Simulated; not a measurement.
# BeRuF6: one candidate of a structure search, part 2 of 3

The task: take a trial cell of BeRuF6 to zero force and stress.

DFT PBE, scalar-relativistic, plane waves, PAW. The steps go on from the part before.

## Step 4: Full relaxation

The end of the coarse run is made exact in the group found at a tolerance of 0.06 Å and reduced to its primitive cell.

The input, input.yaml:

```yaml
crystal:
  lattice:
    - [0.0, 3.6938693339, 3.6938693339]
    - [3.6938693339, 0.0, 3.6938693339]
    - [3.6938693339, 3.6938693339, 0.0]
  atoms:
    - { symbol: Be, position: [0.5, 0.5, 0.5] }
    - { symbol: Ru, position: [0.0, 0.0, 0.0], spin: 1.21 }
    - { symbol: F, position: [0.7383110839, 0.2616889161, 0.2616889161] }
    - { symbol: F, position: [0.2616889161, 0.7383110839, 0.7383110839] }
    - { symbol: F, position: [0.2616889161, 0.7383110839, 0.2616889161] }
    - { symbol: F, position: [0.7383110839, 0.2616889161, 0.7383110839] }
    - { symbol: F, position: [0.2616889161, 0.2616889161, 0.7383110839] }
    - { symbol: F, position: [0.7383110839, 0.7383110839, 0.2616889161] }
basis:
  ecutwfc: 420
kpoints:
  mp_grid: { grid: [10, 10, 10] }
hamiltonian:
  xc: pbe
scf:
  occupations: { method: gaussian, width: 0.1 }
output:
  forces: true
  stress: true
  eigenvalues: true
  populations: true
  write_density: true
  write_potential: true
  elf: true
  volumetric_format: npy
magnetization:
  spin_polarized: true
relax:
  adjacent_minimum: "off"
  f_tol: 0.01
  max_steps: 80
  cell: { stress_tol: 0.05 }
```

The run is started by

```bash
> dft run input.yaml --threads 1 --pin off --max-ram 2048MiB --backend cpu --events-out ev --progress --plain --runs-dir out
```

Output:

```text
Warning: RAYON_NUM_THREADS=1 ignored (pool sized by the plan → 1); use --threads N
Engine: dft, aarch64-unknown-linux-gnu
Pseudopotentials: kind: paw
Pseudopotential: Be, paw, valence charge 2, recommended cutoff 420 eV (normal), Be.paw
Pseudopotential: Ru, paw, valence charge 16, recommended cutoff 420 eV (normal), Ru.paw
Pseudopotential: F, paw, valence charge 7, recommended cutoff 420 eV (normal), F.paw
Functional definition: PBE
  parameter kappa = 0.804
  parameter beta = 0.06672455060314922
  exchange = pbe_x(kappa = kappa, mu = beta*pi^2/3)
  correlation = pbe_c(beta = beta)
Crystal: 8 atoms, lattice volume = 100.803 Å³
Basis set: ecut = 420 eV, 1989 PW (Γ), exchange–correlation on 72×72×72 points (8 copies of the dense FFT grid, shifted against one another)
Bands: 39, of which v1, the nominal top of the filled ones, is band 30 counted from 1 (29 counted from 0)
Symmetry: 48 space group operations
Space group: Fm-3m (ITA 225), of the structure as read, at distance tolerance 4.7e-5 Å
Magnetic group: BNS 225.116 (UNI 1618), of the structure as read, at distance tolerance 4.7e-5 Å
k-points: 47 of 1000
Non-local potential: Be, projectors of the file, l = 0: 2, l = 1: 2, l = 2: 1
Non-local potential: Ru, projectors of the file, l = 0: 3, l = 1: 2, l = 2: 2, l = 3: 1
Non-local potential: F, projectors of the file, l = 0: 2, l = 1: 2, l = 2: 1
PAW form: soft (Blöchl's): semilocal exchange-correlation on the pseudo side does not see the compensation charge
PAW one-centre angular grid: Be, 110 points (default); XC on 64 Gauss nodes
PAW one-centre angular grid: Ru, 590 points (default); XC on 64 Gauss nodes
PAW one-centre angular grid: F, 110 points (default); XC on 64 Gauss nodes
Initial density: superposition of atomic densities (chi_scale 0.1, normalization cell, long waves kept (reshape's long-wave potential 0.09 eV rms))
Starting moments: Σ|m| = 1.21 μB on 1 of 8 sites
Initial wavefunctions: pseudopotential atomic-orbital guess
Functional: x = pbe(κ = 0.804, μ = 0.2195149727645171), c = pbe(β = 0.06672455060314922)
SCF iter   1: F=—  HF=-10823.630410 eV  |F-HF|=—  |Δ(HF+E_count)|=         —  Δρ=5.98e-2 (↑5.98e-2 ↓4.51e-2)  dr2=1.05e1  dr2_m=2.82e-1  M=1.829 μB ∫|m|=1.849 μB  β_m=0.30  ethr=3.10e-3  ⟨swp⟩=6.6  Hψ=15414  notcnv=0  defer=12
Mixer restart at iter 1: flushing history
preconditioner: auto → none  [metal: Δε(μ)=0.000 eV  Ē_g=16.259 eV  σ=0.100 eV  W_gap=0.00  n_scr=26 (ndim 8)  ℏωp=26.7 eV  f_vac=0.191  D(μ)=6.62/eV (n_scr^D=64)  sad-step TF]
SCF iter   2: F=—  HF=-10822.033532 eV  |F-HF|=—  |Δ(HF+E_count)|=    1.60e0  Δρ=4.03e-2 (↑4.03e-2 ↓2.01e-2)  dr2=3.09e0  dr2_m=1.99e-1  M=1.964 μB ∫|m|=1.975 μB  β_m=0.46  ethr=3.10e-3  ⟨swp⟩=2.2  Hψ=7664  notcnv=0  defer=262
SCF iter   3: F=—  HF=-10821.586619 eV  |F-HF|=—  |Δ(HF+E_count)|=   4.47e-1  Δρ=1.19e-2 (↑1.19e-2 ↓8.87e-3)  dr2=6.87e-2  dr2_m=3.85e-2  M=2.000 μB ∫|m|=2.029 μB  β_m=0.51  ethr=3.10e-3  ⟨swp⟩=3.2  Hψ=7628  notcnv=0  defer=290
SCF iter   4: F=—  HF=-10821.710154 eV  |F-HF|=—  |Δ(HF+E_count)|=         —  Δρ=5.20e-3 (↑5.20e-3 ↓4.61e-3)  dr2=1.26e-2  dr2_m=1.33e-2  M=2.000 μB ∫|m|=2.050 μB  β_m=0.51  ethr=1.15e-4  ⟨swp⟩=2.0  Hψ=7742  notcnv=0  defer=287
Mixer restart at iter 4: flushing history
SCF iter   5: F=—  HF=-10821.829795 eV  |F-HF|=—  |Δ(HF+E_count)|=   1.20e-1  Δρ=3.29e-3 (↑2.80e-3 ↓3.29e-3)  dr2=9.83e-3  dr2_m=5.33e-3  M=2.000 μB ∫|m|=2.054 μB  β_m=0.72  ethr=2.10e-5  ⟨swp⟩=2.1  Hψ=6491  notcnv=0  defer=287
SCF iter   6: F=—  HF=-10821.900366 eV  |F-HF|=—  |Δ(HF+E_count)|=   7.06e-2  Δρ=2.68e-3 (↑2.43e-3 ↓2.68e-3)  dr2=3.10e-2  dr2_m=5.91e-5  M=2.000 μB ∫|m|=2.056 μB  β_m=0.54  ethr=1.64e-5  ⟨swp⟩=2.9  Hψ=7244  notcnv=0  defer=287
SCF iter   7: F=—  HF=-10821.895169 eV  |F-HF|=—  |Δ(HF+E_count)|=   5.20e-3  Δρ=4.21e-4 (↑3.39e-4 ↓4.21e-4)  dr2=2.15e-4  dr2_m=8.12e-5  M=2.000 μB ∫|m|=2.057 μB  β_m=0.67  ethr=1.64e-5  ⟨swp⟩=2.0  Hψ=7364  notcnv=0  defer=284
SCF iter   8: F=—  HF=-10821.895186 eV  |F-HF|=—  |Δ(HF+E_count)|=   1.79e-5  Δρ=8.29e-5 (↑8.29e-5 ↓2.83e-5)  dr2=6.31e-6  dr2_m=1.46e-6  M=2.000 μB ∫|m|=2.056 μB  β_m=0.77  ethr=3.58e-7  ⟨swp⟩=2.1  Hψ=6295  notcnv=0  defer=284
SCF iter   9: F=—  HF=-10821.895746 eV  |F-HF|=—  |Δ(HF+E_count)|=   5.60e-4  Δρ=1.64e-5 (↑8.89e-6 ↓1.64e-5)  dr2=8.93e-7  dr2_m=5.08e-8  M=2.000 μB ∫|m|=2.056 μB  β_m=0.70  ethr=1.05e-8  ⟨swp⟩=2.0  Hψ=6466  notcnv=0  defer=284
SCF iter  10: F=—  HF=-10821.895746 eV  |F-HF|=—  |Δ(HF+E_count)|=   2.44e-7  Δρ=7.23e-6 (↑7.23e-6 ↓2.76e-6)  dr2=2.82e-8  dr2_m=1.48e-8  M=2.000 μB ∫|m|=2.056 μB  β_m=0.71  ethr=1.49e-9  ⟨swp⟩=2.0  Hψ=5610  notcnv=0  defer=284
SCF iter  11: F=-10821.895746 eV  HF=-10821.895746 eV  |F-HF|=4.30e-9  |Δ(HF+E_count)|=   2.74e-9  Δρ=2.38e-6 (↑7.25e-7 ↓2.38e-6)  dr2=5.40e-9  dr2_m=1.05e-9  M=2.000 μB ∫|m|=2.056 μB  ethr=4.69e-11  ⟨swp⟩=12.3  Hψ=25303  notcnv=0
SCF 1 converged in 11 iterations: F = -10821.895746 eV  dr2 = 5.40e-9
relax step   1: F+E_penalty+E_count = -10821.89574585 eV  Δ(F+E_penalty+E_count) = +0.000e0 eV  max|allowed force component| = 3.489e-3 eV/Å  Δτ_max = 0.0000 Å  P = +0.091 GPa  Ω = 100.803 Å³  (11 SCF iters, dr2 threshold 1.00e-7 eV, accepted)
Crystal: 8 atoms, lattice volume = 100.852 Å³
Initial density: handed on by an earlier stage of this run
Starting moments: Σ|m| = 1.21 μB on 1 of 8 sites; this step starts from the density that it was given
Initial wavefunctions: those handed on with the density
iter 1 solved again at ethr=5.06e-9 eV; its pass at ethr=3.10e-3 eV (dr2=3.04e-6 eV) is discarded
SCF iter   1: F=—  HF=-10821.895542 eV  |F-HF|=—  |Δ(HF+E_count)|=         —  Δρ=3.56e-5 (↑3.56e-5 ↓2.45e-5)  dr2=1.91e-6  dr2_m=8.90e-8  M=2.000 μB ∫|m|=2.056 μB  β_m=0.65  ethr=5.06e-9  ⟨swp⟩=2.0  Hψ=15255  notcnv=0
preconditioner: auto → none  [metal: Δε(μ)=0.001 eV  Ē_g=16.471 eV  σ=0.100 eV  W_gap=0.01  n_scr=14 (ndim 8)  ℏωp=26.7 eV  f_vac=0.240  D(μ)=6.77/eV (n_scr^D=64)]
SCF iter   2: F=—  HF=-10821.895541 eV  |F-HF|=—  |Δ(HF+E_count)|=   4.18e-7  Δρ=1.94e-5 (↑1.71e-5 ↓1.94e-5)  dr2=8.63e-7  dr2_m=1.43e-8  M=2.000 μB ∫|m|=2.056 μB  β_m=0.40  ethr=3.18e-9  ⟨swp⟩=2.0  Hψ=6134  notcnv=0
SCF iter   3: F=—  HF=-10821.895541 eV  |F-HF|=—  |Δ(HF+E_count)|=   9.06e-8  Δρ=9.11e-6 (↑9.11e-6 ↓5.93e-6)  dr2=5.78e-8  dr2_m=1.23e-8  M=2.000 μB ∫|m|=2.056 μB  β_m=0.52  ethr=1.44e-9  ⟨swp⟩=2.0  Hψ=5495  notcnv=0
SCF iter   4: F=—  HF=-10821.895541 eV  |F-HF|=—  |Δ(HF+E_count)|=   1.98e-7  Δρ=2.99e-6 (↑2.04e-6 ↓2.99e-6)  dr2=1.59e-8  dr2_m=2.16e-9  M=2.000 μB ∫|m|=2.056 μB  β_m=0.61  ethr=9.64e-11  ⟨swp⟩=2.0  Hψ=5587  notcnv=0
SCF iter   5: F=—  HF=-10821.895541 eV  |F-HF|=—  |Δ(HF+E_count)|=   5.57e-8  Δρ=1.27e-6 (↑8.72e-7 ↓1.27e-6)  dr2=1.42e-9  dr2_m=6.47e-10  M=2.000 μB ∫|m|=2.056 μB  β_m=0.80  ethr=2.64e-11  ⟨swp⟩=2.0  Hψ=6517  notcnv=0
SCF iter   6: F=-10821.895541 eV  HF=-10821.895541 eV  |F-HF|=7.33e-9  |Δ(HF+E_count)|=   1.07e-8  Δρ=1.50e-6 (↑6.81e-7 ↓1.50e-6)  dr2=8.04e-9  dr2_m=3.10e-10  M=2.000 μB ∫|m|=2.056 μB  ethr=2.37e-12  ⟨swp⟩=4.4  Hψ=19079  notcnv=0
SCF 2 converged in 6 iterations: F = -10821.895541 eV  dr2 = 8.04e-9
relax step   2: F+E_penalty+E_count = -10821.89554143 eV  Δ(F+E_penalty+E_count) = +2.044e-4 eV  max|allowed force component| = 3.763e-3 eV/Å  Δτ_max = 0.0001 Å  P = +0.035 GPa  Ω = 100.852 Å³  energy of the carried Pulay correction = -2.261e-4 eV  (6 SCF iters, dr2 threshold 2.09e-8 eV, accepted)
Initial wavefunctions: pseudopotential atomic-orbital guess (no wavefunctions were taken with the density)
iter 1 solved again at ethr=2.26e-7 eV; its pass at ethr=3.10e-3 eV (dr2=1.36e-4 eV) is discarded
SCF iter   1: F=—  HF=-10821.895701 eV  |F-HF|=—  |Δ(HF+E_count)|=         —  Δρ=2.22e-6 (↑2.12e-6 ↓2.22e-6)  dr2=4.03e-9  dr2_m=1.20e-10  M=2.000 μB ∫|m|=2.056 μB  β_m=0.65  ethr=2.26e-7  ⟨swp⟩=3.0  Hψ=25476  notcnv=0
eigensolver tolerance schedule: the retry pair's looser diagonalisation over-reported the residual by 33643.49 of it (diagonalisation noise at an unbounded share of the residual, at the tolerance the schedule requests for it); recorded, not acted on — ethr = c·dr2/N_el stays at c = 1.0e-1
SCF iter   2: F=—  HF=-10821.895701 eV  |F-HF|=—  |Δ(HF+E_count)|=   2.25e-7  Δρ=1.18e-6 (↑1.18e-6 ↓1.02e-6)  dr2=2.91e-9  dr2_m=1.29e-11  M=2.000 μB ∫|m|=2.056 μB  β_m=0.39  ethr=6.72e-12  ⟨swp⟩=3.4  Hψ=9236  notcnv=0
SCF iter   3: F=—  HF=-10821.895701 eV  |F-HF|=—  |Δ(HF+E_count)|=  7.86e-10  Δρ=5.84e-7 (↑5.84e-7 ↓5.79e-7)  dr2=2.10e-10  dr2_m=1.77e-11  M=2.000 μB ∫|m|=2.056 μB  β_m=0.54  ethr=4.86e-12  ⟨swp⟩=2.0  Hψ=5545  notcnv=0
SCF iter   4: F=—  HF=-10821.895701 eV  |F-HF|=—  |Δ(HF+E_count)|=  3.02e-10  Δρ=1.36e-7 (↑1.21e-7 ↓1.36e-7)  dr2=2.61e-11  dr2_m=2.87e-12  M=2.000 μB ∫|m|=2.056 μB  β_m=0.48  ethr=1.00e-12  ⟨swp⟩=2.8  Hψ=5993  notcnv=0
SCF iter   5: F=-10821.895701 eV  HF=-10821.895701 eV  |F-HF|=6.18e-11  |Δ(HF+E_count)|=  2.91e-11  Δρ=1.79e-7 (↑6.70e-8 ↓1.79e-7)  dr2=7.10e-11  dr2_m=5.33e-12  M=2.000 μB ∫|m|=2.056 μB  ethr=1.00e-12  ⟨swp⟩=4.5  Hψ=14508  notcnv=0
SCF 3 converged in 5 iterations: F = -10821.895701 eV  dr2 = 7.10e-11
relax step   3: F+E_penalty+E_count = -10821.89570067 eV  Δ(F+E_penalty+E_count) = -1.592e-4 eV  max|allowed force component| = 3.776e-3 eV/Å  Δτ_max = 0.0000 Å  P = +0.040 GPa  Ω = 100.852 Å³  stress off target by 4.01e-2 GPa  SCF on the basis re-selected at this cell (its energy is not comparable with the rows above)  (5 SCF iters)
basis re-selected at this cell: Δ(F+E_penalty+E_count) = -1.592e-4 eV, ΔP = +0.005 GPa vs the last step (what re-selecting the basis moved, of the pressure what is left beyond the Pulay correction that the steps carried, after the strain that the cell walked since its last selection, with what the two solves' SCF thresholds leave and, on support functions, any second-order correction that the steps lacked; it is no measure of the basis error at this ecutwfc). This SCF's stress stands 4.01e-2 GPa from its target on what of the cell is left free (relax.cell.stress_tol is 5.00e-2 GPa) and its largest allowed force component is 3.78e-3 eV/Å (relax.f_tol is 1.00e-2 eV/Å): within both
SCF converged after 5 iterations
Magnetization: 2.0000 μB (31.0000 up, 29.0000 down)
Absolute magnetization: 2.0596 μB (∫|ρ↑−ρ↓|, with the PAW one-centre terms)
Spin contamination: 0.0030 ħ² per cell (⟨S²⟩ above its minimum at these occupations)
Per-site moments (μB) at R_I (Å): [(-0.002902919918852268, 0.7264008896933432), (1.1011162343900935, 0.7975667794467859), (0.07596062877272446, 0.7264008896933435), (0.07596062877272462, 0.7264008896933432), (0.07596062877272453, 0.7264008896933435), (0.07596062877272461, 0.7264008896933432), (0.07596062877272446, 0.7264008896933434), (0.07596062877272441, 0.7264008896933432)]
Free energy (F): -10821.895701 eV
Harris-Foulkes:  -10821.895701 eV  (|F-HF|=6.18e-11)
Internal energy: -10821.861856 eV  (E = F + TS)
E sigma→0 (E₀):  -10821.878778 eV
Entropy (-TS):   -0.033845 eV (-4.231 meV/atom)
Fermi energy:    3.903164 eV
--- Per-component energies (eV) ---
  E_band       = -650.998606
  E_kinetic    = 1759.636433
  E_local      = -6613.276115  (includes V_loc(G=0)·N_el)
  E_nonlocal   = 789.893923
  E_hartree    = 2447.247277
  E_xc         = -681.522726
  E_vxc        = -863.641161  (∫ρ·V_xc dr)
  E_paw        = -4723.005778  (= ΣΔE_a)
  E_vpaw       = -618.118216  (= ΣTr[D̂ρ^β])
  E_aug_tail   = 0.011898  (compensation charges beyond the density's cutoff)
  E_ewald      = -3800.846768
  E_smearing   = -0.033845  (= −TS)
  E_closure    = -0.000000  (closes the sum)
  Σ components = -10821.895701   (vs F -10821.895701, Δ=0.00e0)
--- Forces (eV/Å), atoms counted from 1 ---
  atom   1  Be    -0.00000000     0.00000000     0.00000000
  atom   2  Ru    -0.00000000     0.00000000     0.00000000
  atom   3  F     -0.00377645     0.00000000     0.00000000
  atom   4  F      0.00377645    -0.00000000    -0.00000000
  atom   5  F      0.00000000    -0.00377645     0.00000000
  atom   6  F     -0.00000000     0.00377645    -0.00000000
  atom   7  F     -0.00000000     0.00000000    -0.00377645
  atom   8  F      0.00000000    -0.00000000     0.00377645
  max |Σ_I F_I| component: 3.35e-18 eV/Å
--- Stress (GPa, compression-positive) ---
        0.040107       0.000000      -0.000000
        0.000000       0.040107       0.000000
       -0.000000       0.000000       0.040107
  P = ⅓ Tr σ = 0.0401 GPa (0.401 kbar)
--- Band table (eV; the first three rows and the last of 94) ---
  k-point 0 ↑: bands = ["-71.1124", "-41.1010", "-41.1010", "-41.1010", "-20.3180", "-19.3703", "-19.3703", "-19.3703", "-19.3287", "-19.3287", "-4.6638", "-3.1992", "-3.1992", "-2.7797", "-2.7797", "-2.7797", "-2.6033", "-2.6033", "-2.6033", "0.1194", "0.1194", "0.1194", "0.1679", "0.1679", "0.1679", "0.9323", "0.9323", "0.9323", "2.5120", "2.5120", "2.5120", "6.2833", "6.2833", "9.2489", "13.6064", "15.0991", "15.0991", "15.0991", "15.1751"]
  k-point 1 ↑: bands = ["-71.1124", "-41.1010", "-41.1010", "-41.1010", "-20.2970", "-19.4320", "-19.4320", "-19.3954", "-19.2658", "-19.2658", "-4.6079", "-3.4279", "-3.4279", "-2.8500", "-2.5838", "-2.5838", "-2.5375", "-2.4848", "-2.4848", "0.0397", "0.0397", "0.0483", "0.1378", "0.1665", "0.1665", "0.8969", "0.8969", "0.9115", "2.5419", "2.5561", "2.5561", "6.2261", "6.2261", "9.3776", "13.6407", "14.8684", "15.1914", "15.1914", "15.3065"]
  k-point 2 ↑: bands = ["-71.1123", "-41.1011", "-41.1010", "-41.1010", "-20.2357", "-19.5018", "-19.5018", "-19.4676", "-19.1929", "-19.1929", "-4.4480", "-3.7281", "-3.7281", "-2.9857", "-2.4570", "-2.4570", "-2.4148", "-2.0669", "-2.0669", "-0.2629", "-0.1896", "-0.1896", "0.1828", "0.1828", "0.1908", "0.7963", "0.7963", "0.8519", "2.6069", "2.6595", "2.6595", "6.0795", "6.0795", "9.7439", "13.6041", "14.6314", "15.4309", "15.4398", "15.4398"]
  k-point 46 ↓: bands = ["-69.9904", "-39.9276", "-39.9276", "-39.9276", "-19.9226", "-19.5514", "-19.2720", "-19.2532", "-19.2477", "-19.0108", "-4.7302", "-3.7864", "-2.4598", "-2.4189", "-2.3863", "-1.9152", "-1.5699", "-1.5691", "-1.0457", "-0.3914", "-0.3053", "-0.2711", "-0.1496", "-0.1249", "0.0347", "0.0883", "0.6057", "0.8908", "3.9141", "4.0767", "4.2489", "5.9689", "6.4978", "12.8273", "13.2249", "13.2989", "14.3584", "16.3113", "16.8404"]
--- Relaxed structure (2 steps of the walk, 2 accepted, 1 SCFs on fresh bases) ---
  F+E_penalty+E_count = -10821.89570067 eV   max|allowed force component| = 3.776e-3 eV/Å   (the final SCF, on the basis selected at the relaxed cell)
  cell:  # Å, volume = 100.8522 Å³
    - [4.9759492508746005e-37, 3.6944670767033436, 3.6944670767033436]
    - [3.6944670767033436, 4.9759492508746e-37, 3.6944670767033436]
    - [3.6944670767033436, 3.6944670767033436, -1.9903797003498396e-37]
  atoms:
    - { symbol: Be, position: [0.5, 0.5, 0.5] }
    - { symbol: Ru, position: [-2.5223854927104357e-21, 2.0637699485812667e-21, 6.879233161937569e-22] }
    - { symbol: F, position: [0.7383255578194785, 0.26167444218052155, 0.2616744421805215] }
    - { symbol: F, position: [0.2616744421805216, 0.7383255578194784, 0.7383255578194783] }
    - { symbol: F, position: [0.26167444218052155, 0.7383255578194785, 0.2616744421805215] }
    - { symbol: F, position: [0.7383255578194784, 0.2616744421805216, 0.7383255578194783] }
    - { symbol: F, position: [0.26167444218052155, 0.26167444218052155, 0.7383255578194785] }
    - { symbol: F, position: [0.7383255578194784, 0.7383255578194784, 0.2616744421805216] }
--- Löwdin populations: 8 sites ---
  site symbol       q [e]    m [muB]
     0     Be      0.3761    -0.0022
     1     Ru     14.2441     1.4355
     2      F      7.5084     0.0897
     3      F      7.5084     0.0897
     4      F      7.5084     0.0897
     5      F      7.5084     0.0897
     6      F      7.5084     0.0897
     7      F      7.5084     0.0897
  spilling = 0.005493 (of n_electrons = 60.000000)
```

It took 63 s on 1 thread of Arm Neoverse V2, shared host; peak memory 0.56 GiB.

The steps of the relaxation:

| step | energy from step 1 (eV/cell) | largest force component (eV/Å) | pressure (GPa) | volume (Å³) |
| --- | --- | --- | --- | --- |
| 1 | 0.0000 | 0.0035 | 0.09 | 100.80 |
| 2 | 0.0002 | 0.0038 | 0.04 | 100.85 |
| 3 | 0.0000 | 0.0038 | 0.04 | 100.85 |

Step 1 is the start. Step 3 repeats the geometry before it on a plane-wave basis chosen anew for that cell, so its energy need not be comparable with the rows above.

Lengths and angles in the start's conventional setting:

|  | before | after | change |
| --- | --- | --- | --- |
| a (Å) | 7.388 | 7.389 | 0.0 % |
| b (Å) | 7.388 | 7.389 | 0.0 % |
| c (Å) | 7.388 | 7.389 | 0.0 % |
| volume (Å³/atom) | 12.60 | 12.61 | 0.0 % |
| shortest distance (Å) | 1.761 | 1.761 | 0.0 % |
| space group (0.01 Å) | Fm-3m | Fm-3m | same |

The run keeps the 48 symmetry operations of the start, so it could not have lowered the symmetry.

Per atom:

| atom | moment in the atom's sphere (μB) | Löwdin electrons |
| --- | --- | --- |
| Be1 | 0.00 | 0.38 |
| Ru2 | 1.10 | 14.24 |
| F3 | 0.08 | 7.51 |
| F4 | 0.08 | 7.51 |
| F5 | 0.08 | 7.51 |
| F6 | 0.08 | 7.51 |
| F7 | 0.08 | 7.51 |
| F8 | 0.08 | 7.51 |

The Löwdin counts miss 0.33 of the 60 electrons, which the atomic orbitals do not span, so they are no charges.

The maps below are laid out on this run's own conventional cell (a, b, c = 7.389, 7.389, 7.389 Å).

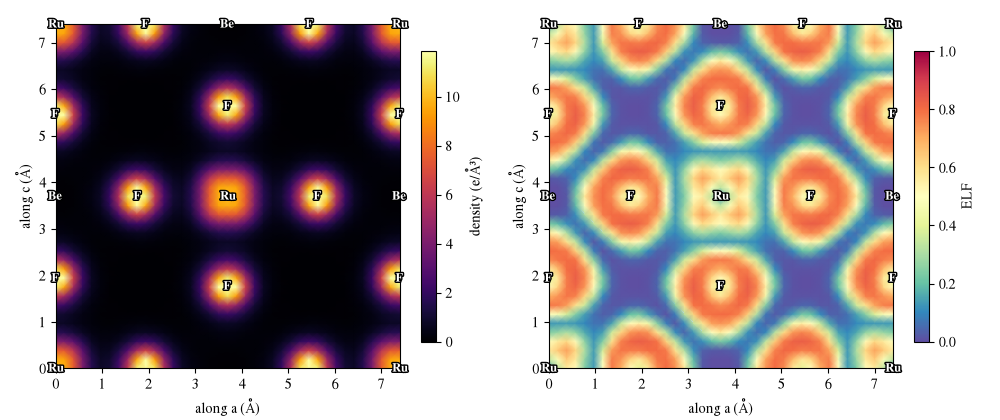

Density (left) and ELF (right) in a lattice plane of the grid's cell (edges 7.39 and 7.39 Å, at 0.000 of the third edge), which holds Be and Ru and F. Only atoms in the plane are labelled; the density scale stops at 11.85 e/Å³. Both are smooth fields of the valence electrons: close to the nuclei they are not physical.

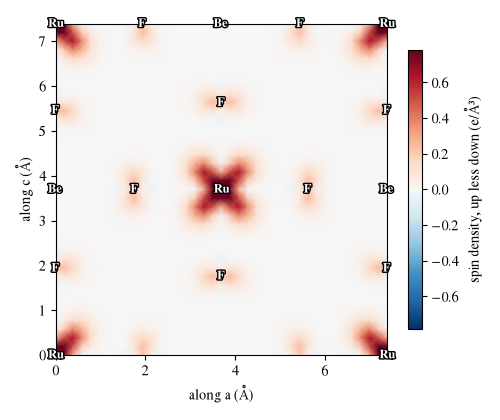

Spin density in a lattice plane of the grid's cell (edges 7.39 and 7.39 Å, at 0.000 of the third edge), which holds Be and Ru and F.

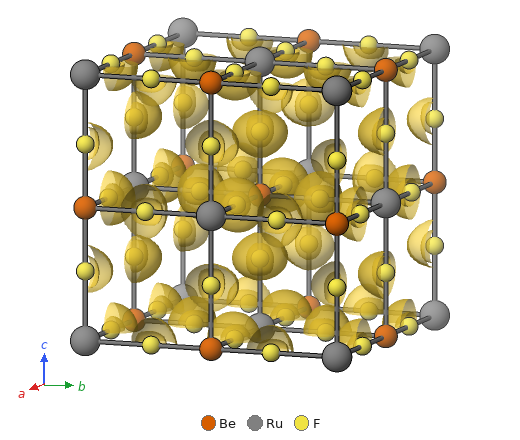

Surface of ELF = 0.77, drawn in one cell.

The highest ELF values outside the cores: 0.83 in the shell around F, 0.6 Å from F.

(Continued in part 3 of 3.)
